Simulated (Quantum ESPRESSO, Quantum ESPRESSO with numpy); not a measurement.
# Carriers in Rb3TeBr (invented, antiperovskite type), part 5 of 6

How do electrons and holes move in Rb3TeBr (invented, antiperovskite type)? Find the band edges, their curvature and the transport coefficients against doping.

Quantum ESPRESSO 7.5; DFT PBE, scalar-relativistic, plane waves, GBRV ultrasoft pseudopotentials.

So far, gap on the ground-state mesh (eV): step 2 (a first look on a coarse mesh) 1.56; step 3 (relaxing cell and atoms, occupations fixed, SCF threshold …) 1.57. The relaxed cell has a = 6.912 Å (conventional setting).

### 7. Curvature at the band edges

Central differences along 13 directions give the curvature at each extremum. Two step lengths are used, which the caption names.

The input, bands.in:

```
 &control
  verbosity = 'high'
    calculation='bands',
    prefix='x',
    outdir='./tmp',
    pseudo_dir='./pseudo',
 /
 &system
  nbnd = 31
    ibrav=0,
    nat=5,
    ntyp=3,
    ecutwfc=40.0,
    ecutrho=240.0,
    occupations='fixed',
 /
 &electrons
  diago_full_acc = .true.
  diago_thr_init = 1.0d-9
    conv_thr=1.0d-12,
    mixing_beta=0.7,
    electron_maxstep=100,
 /
ATOMIC_SPECIES
 Br     79.9040  Br.upf
 Te    127.6000  Te.upf
 Rb     85.4678  Rb.upf
CELL_PARAMETERS angstrom
     6.912070083    0.000000000    0.000000000
     0.000000000    6.912070083    0.000000000
     0.000000000    0.000000000    6.912070083
ATOMIC_POSITIONS crystal
 Br     0.000000000   0.000000000   0.000000000
 Te     0.500000000   0.500000000   0.500000000
 Rb     0.500000000   0.500000000   0.000000000
 Rb     0.500000000   0.000000000   0.500000000
 Rb     0.000000000   0.500000000   0.500000000
K_POINTS crystal
 106
   0.000000000  0.000000000  0.000000000 1
   0.008800721  0.000000000  0.000000000 1
   0.000000000  0.008800721  0.000000000 1
   0.000000000  0.000000000  0.008800721 1
   0.006223049  0.006223049  0.000000000 1
   0.006223049 -0.006223049  0.000000000 1
   0.006223049  0.000000000  0.006223049 1
   0.006223049  0.000000000 -0.006223049 1
      [... 98 more points cut here ...]
```

Command:

```
> OMP_NUM_THREADS=1 mpirun -n 4 pw.x -nk 4 -in bands.in > bands.out
```

What it wrote:

```text
[banner, memory and clock lines left out]
Program PWSCF v.7.5

     Atomic positions and unit cell read from directory:
     ./tmp/x.save/

     Message from routine setup:
     using ibrav=0 with symmetry is DISCOURAGED, use correct ibrav instead

     G-vector sticks info

     bravais-lattice index     =            0
     lattice parameter (alat)  =      13.0619  a.u.
     unit-cell volume          =    2228.5429 (a.u.)^3
     number of atoms/cell      =            5
     number of atomic types    =            3
     number of electrons       =        40.00
     number of Kohn-Sham states=           31
     kinetic-energy cutoff     =      40.0000  Ry
     charge density cutoff     =     240.0000  Ry
     Exchange-correlation= SLA  PW   PBE  PBE
                           (   1   4   3   4   0   0   0)

     celldm(1)=  13.061919  celldm(2)=   0.000000  celldm(3)=   0.000000
     celldm(4)=   0.000000  celldm(5)=   0.000000  celldm(6)=   0.000000

     crystal axes: (cart. coord. in units of alat)
               a(1) = (   1.000000   0.000000   0.000000 )
               a(2) = (   0.000000   1.000000   0.000000 )
               a(3) = (   0.000000   0.000000   1.000000 )

     reciprocal axes: (cart. coord. in units 2 pi/alat)
               b(1) = (  1.000000  0.000000  0.000000 )
               b(2) = (  0.000000  1.000000  0.000000 )
               b(3) = (  0.000000  0.000000  1.000000 )

     PseudoPot. # 1 for Br read from file:
     ./pseudo/Br.upf
     Pseudo is Ultrasoft + core correction, Zval =  7.0
     Using radial grid of  879 points,  6 beta functions with:
                l(1) =   0
                l(2) =   0
                l(3) =   1
                l(4) =   1
                l(5) =   2
                l(6) =   2
     Q(r) pseudized with  8 coefficients,  rinner =    1.100   1.100   1.100
                                                       1.100   1.100

     PseudoPot. # 2 for Te read from file:
     ./pseudo/Te.upf
     Pseudo is Ultrasoft + core correction, Zval =  6.0
     Using radial grid of  891 points,  5 beta functions with:
                l(1) =   0
                l(2) =   0
                l(3) =   1
                l(4) =   1
                l(5) =   2
     Q(r) pseudized with  6 coefficients,  rinner =    1.800   1.800   1.800
                                                       1.800   1.800

     PseudoPot. # 3 for Rb read from file:
     ./pseudo/Rb.upf
     Pseudo is Ultrasoft + core correction, Zval =  9.0
     Using radial grid of  881 points,  6 beta functions with:
                l(1) =   0
                l(2) =   0
                l(3) =   1
                l(4) =   1
                l(5) =   2
                l(6) =   2
     Q(r) pseudized with  8 coefficients,  rinner =    1.900   1.900   1.900
                                                       1.900   1.900

     atomic species   valence    mass     pseudopotential
     Br                7.00    79.90400     Br( 1.00)
     Te                6.00   127.60000     Te( 1.00)
     Rb                9.00    85.46780     Rb( 1.00)

     48 Sym. Ops., with inversion, found

   Cartesian axes

     site n.     atom                  positions (alat units)
         1        Br     tau(   1) = (   0.0000000   0.0000000   0.0000000  )
         2        Te     tau(   2) = (   0.5000000   0.5000000   0.5000000  )
         3        Rb     tau(   3) = (   0.5000000   0.5000000   0.0000000  )
         4        Rb     tau(   4) = (   0.5000000   0.0000000   0.5000000  )
         5        Rb     tau(   5) = (   0.0000000   0.5000000   0.5000000  )

   Crystallographic axes

     site n.     atom                  positions (cryst. coord.)
         1        Br     tau(   1) = (  0.0000000  0.0000000  0.0000000  )
         2        Te     tau(   2) = (  0.5000000  0.5000000  0.5000000  )
         3        Rb     tau(   3) = (  0.5000000  0.5000000  0.0000000  )
         4        Rb     tau(   4) = (  0.5000000  0.0000000  0.5000000  )
         5        Rb     tau(   5) = (  0.0000000  0.5000000  0.5000000  )

     number of k points=   106
                       cart. coord. in units 2pi/alat
        k(    1) = (   0.0000000   0.0000000   0.0000000), wk =   0.0188679
        k(    2) = (   0.0088007   0.0000000   0.0000000), wk =   0.0188679
        k(    3) = (   0.0000000   0.0088007   0.0000000), wk =   0.0188679
        k(    4) = (   0.0000000   0.0000000   0.0088007), wk =   0.0188679
        k(    5) = (   0.0062230   0.0062230   0.0000000), wk =   0.0188679
        k(    6) = (   0.0062230  -0.0062230   0.0000000), wk =   0.0188679
        [...]

                       cryst. coord.
        k(    1) = (   0.0000000   0.0000000   0.0000000), wk =   0.0188679
        k(    2) = (   0.0088007   0.0000000   0.0000000), wk =   0.0188679
        k(    3) = (   0.0000000   0.0088007   0.0000000), wk =   0.0188679
        k(    4) = (   0.0000000   0.0000000   0.0088007), wk =   0.0188679
        k(    5) = (   0.0062230   0.0062230   0.0000000), wk =   0.0188679
        k(    6) = (   0.0062230  -0.0062230   0.0000000), wk =   0.0188679
        [...]

     Dense  grid:   140089 G-vectors     FFT dimensions: (  72,  72,  72)

     Smooth grid:    76237 G-vectors     FFT dimensions: (  54,  54,  54)

     Dynamical RAM for                 wfc:       4.50 MB

     Dynamical RAM for     wfc (w. buffer):       4.50 MB

     Dynamical RAM for           str. fact:       6.41 MB

     Dynamical RAM for           local pot:       0.00 MB

     Dynamical RAM for          nlocal pot:      12.35 MB

     Dynamical RAM for                qrad:       3.73 MB

     Dynamical RAM for          rho,v,vnew:      14.96 MB

     Dynamical RAM for           G-vectors:       8.60 MB

     Dynamical RAM for          h,s,v(r/c):       0.18 MB

     Dynamical RAM for          <psi|beta>:       0.04 MB

     Dynamical RAM for                 psi:       9.01 MB

     Dynamical RAM for                hpsi:       9.01 MB

     Dynamical RAM for                spsi:       9.01 MB

     Dynamical RAM for      wfcinit/wfcrot:       9.03 MB

     Dynamical RAM for           addusdens:     102.60 MB

     The potential is recalculated from file :
     ./tmp/x.save/charge-density

     negative rho (up, down):  2.211E-01 0.000E+00
     Starting wfcs are   38 randomized atomic wfcs

     Band Structure Calculation
     Davidson diagonalization with overlap

     Computing kpt #:     1  of    27 on this pool
     c_bands:  1 eigenvalues not converged

     Computing kpt #:     2  of    27 on this pool
     c_bands:  2 eigenvalues not converged

     Computing kpt #:     3  of    27 on this pool
     c_bands:  2 eigenvalues not converged

     Computing kpt #:     4  of    27 on this pool
     c_bands:  2 eigenvalues not converged

     Computing kpt #:     5  of    27 on this pool

     Computing kpt #:     6  of    27 on this pool
     c_bands:  2 eigenvalues not converged

     Computing kpt #:     7  of    27 on this pool
     c_bands:  2 eigenvalues not converged

     Computing kpt #:     8  of    27 on this pool
     c_bands:  2 eigenvalues not converged

     Computing kpt #:     9  of    27 on this pool
     c_bands:  2 eigenvalues not converged

     Computing kpt #:    10  of    27 on this pool

     Computing kpt #:    11  of    27 on this pool

     Computing kpt #:    12  of    27 on this pool

     Computing kpt #:    13  of    27 on this pool
     c_bands:  1 eigenvalues not converged

     Computing kpt #:    14  of    27 on this pool
     c_bands:  2 eigenvalues not converged

     Computing kpt #:    15  of    27 on this pool

     Computing kpt #:    16  of    27 on this pool

[...]
c_bands:  2 eigenvalues not converged

[...]
c_bands:  2 eigenvalues not converged

[...]
c_bands:  2 eigenvalues not converged

     Computing kpt #:    20  of    27 on this pool

     Computing kpt #:    21  of    27 on this pool
     c_bands:  1 eigenvalues not converged

     Computing kpt #:    22  of    27 on this pool
     c_bands:  1 eigenvalues not converged

     Computing kpt #:    23  of    27 on this pool
     c_bands:  2 eigenvalues not converged

     Computing kpt #:    24  of    27 on this pool

     Computing kpt #:    25  of    27 on this pool
     c_bands:  1 eigenvalues not converged

     Computing kpt #:    26  of    27 on this pool
     c_bands:  2 eigenvalues not converged

     Computing kpt #:    27  of    27 on this pool

     ethr =  1.00E-09,  avg # of iterations =113.2

     End of band structure calculation

          k = 0.0000 0.0000 0.0000 (  9459 PWs)   bands (ev):

   -26.1061 -26.0992 -26.0992 -12.0932 -10.2813 -10.2813 -10.2813 -10.2505
   -10.2505 -10.2505 -10.1115 -10.1115 -10.1115  -7.9018  -0.3458  -0.3458
    -0.3458   0.8517   0.8517   0.8517   2.4253   4.3291   4.3291   4.8307
     4.8307   4.8307   6.8288   6.8288   6.8288   7.0999   7.0999

          k = 0.0088 0.0000 0.0000 (  9495 PWs)   bands (ev):

   -26.1061 -26.0992 -26.0992 -12.0932 -10.2813 -10.2813 -10.2813 -10.2505
   -10.2505 -10.2505 -10.1115 -10.1115 -10.1115  -7.9017  -0.3459  -0.3458
    -0.3458   0.8509   0.8516   0.8516   2.4259   4.3293   4.3295   4.8308
     4.8310   4.8310   6.8254   6.8287   6.8287   7.0996   7.1014

          k = 0.0000 0.0088 0.0000 (  9495 PWs)   bands (ev):

   -26.1061 -26.0992 -26.0992 -12.0932 -10.2813 -10.2813 -10.2813 -10.2505
   -10.2505 -10.2505 -10.1115 -10.1115 -10.1115  -7.9017  -0.3459  -0.3458
    -0.3458   0.8509   0.8516   0.8516   2.4259   4.3293   4.3295   4.8308
     4.8310   4.8310   6.8254   6.8287   6.8287   7.0996   7.1014

          k = 0.0000 0.0000 0.0088 (  9495 PWs)   bands (ev):

   -26.1061 -26.0992 -26.0992 -12.0932 -10.2813 -10.2813 -10.2813 -10.2505
   -10.2505 -10.2505 -10.1115 -10.1115 -10.1115  -7.9017  -0.3459  -0.3458
    -0.3458   0.8509   0.8516   0.8516   2.4259   4.3293   4.3295   4.8308
     4.8310   4.8310   6.8254   6.8287   6.8287   7.1005   7.1023

     [... levels at further points cut ...]
          k = 0.0191-0.0191-0.0191 (  9531 PWs)   bands (ev):

   -26.1061 -26.0992 -26.0992 -12.0932 -10.2814 -10.2811 -10.2811 -10.2506
   -10.2506 -10.2504 -10.1128 -10.1114 -10.1114  -7.8998  -0.3462  -0.3462
    -0.3462   0.8469   0.8483   0.8483   2.4337   4.3329   4.3329   4.8331
     4.8331   4.8347   6.7955   6.8203   6.8203   7.0956   7.1060

     XML data file, pseudopotentials, collected wavefunctions
```

The job ended after 2.3 min (4 MPI ranks of Intel Xeon Platinum 8488C (Sapphire Rapids), shared host; peak memory 0.19 GiB).

This step gave:

| Quantity | Value |
| --- | --- |
| gap | 1.574 eV |
| least direct gap at the extrema | 1.574 eV |

Principal masses from central differences at 0.008 and 0.03 1/Å; none where several bands meet, where no mass tensor could be fitted or where the gap at the point is too small for a parabola; 0.04 and 0.08 1/Å away from Γ, extrapolated to zero step, since the plane-wave count jumps with k. Band extrema:

| band | point | k1 | k2 | k3 | valleys in the zone | degeneracy | E - E_VBM (eV) | direct gap there (eV) | m1 (m_e) | m2 (m_e) | m3 (m_e) | DOS mass of one valley (m_e) | conductivity mass (m_e) | non-parabolicity (1/eV) |
| --- | --- | --- | --- | --- | --- | --- | --- | --- | --- | --- | --- | --- | --- | --- |
| conduction | Γ | 0 | 0 | 0 | 1 | 1 | 1.574 | 1.574 | 0.407 | 0.407 | 0.407 | 0.407 | 0.407 | - |
| valence | Γ | 0 | 0 | 0 | 1 | 3 | 0 | 1.574 | - | - | - | - | - | - |

Cartesian directions of the cell. Directional masses, by row:

| band | point | branch from the edge | offset from the edge (eV) | m along 100 (m_e) | m along 010 (m_e) | m along 001 (m_e) | m along 110 (m_e) | m along 101 (m_e) | m along 011 (m_e) | m along 111 (m_e) |
| --- | --- | --- | --- | --- | --- | --- | --- | --- | --- | --- |
| conduction | Γ | 1 | 0 | 0.407 | 0.407 | 0.407 | 0.407 | 0.407 | 0.407 | 0.407 |
| valence | Γ | 1 | 0 | 4.37 | 4.37 | 4.37 | 4.36 | 4.36 | 4.36 | 1.02 |
| valence | Γ | 2 | 0 | 4.37 | 4.37 | 4.37 | 0.741 | 0.741 | 0.741 | 1.02 |
| valence | Γ | 3 | 0 | 0.346 | 0.346 | 0.346 | 0.566 | 0.566 | 0.566 | 0.722 |

Band alignment, in eV, zero at the valence-band maximum:

|  | energy (eV) |
| --- | --- |
| conduction Γ | 1.57 |
| valence Γ | 0.00 |
| valence Γ | 0.00 |
| valence Γ | 0.00 |

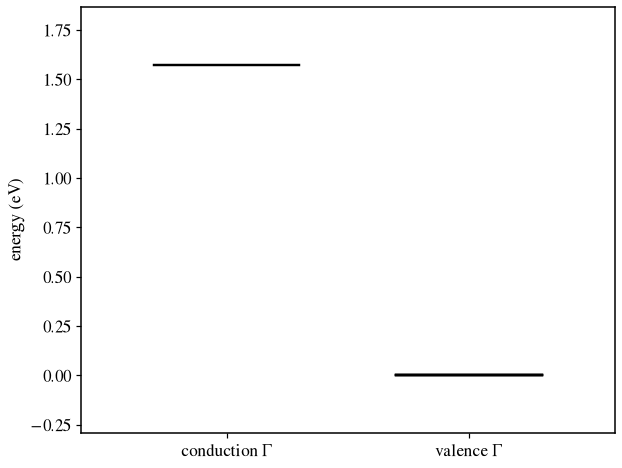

Band alignment.

The refined gap is 1.574 eV, within a few meV of the value on the ground-state mesh. The valence top is threefold here, which spin–orbit coupling would split.

### 8. Transport from the interpolated bands

Boltzmann transport with one relaxation time: doping only moves the chemical potential, and τ drops out of the Seebeck and Hall coefficients.

This step: DFT PBE, scalar-relativistic, plane waves, GBRV ultrasoft pseudopotentials (Quantum ESPRESSO with numpy post-processing).

This step gave:

* hole density-of-states mass at 300 K: 4.89 m_e, all valleys
* electron density-of-states mass at 300 K: 0.466 m_e, all valleys; rough where light
* gap used: 1.574 eV

(Continued in part 6 of 6.)

[Launcher and loader lines and one remark on files are left out of these logs.]

[Logs are printed without paths, hosts, clocks, repeated set-up lines and the standing remarks that a program may print on its own settings, such as how far it seeks lower states.]

[Hosts, paths, dates, database ids (printed as entryN), source tags and the programs' standing remarks are cut or masked in the printed files.]
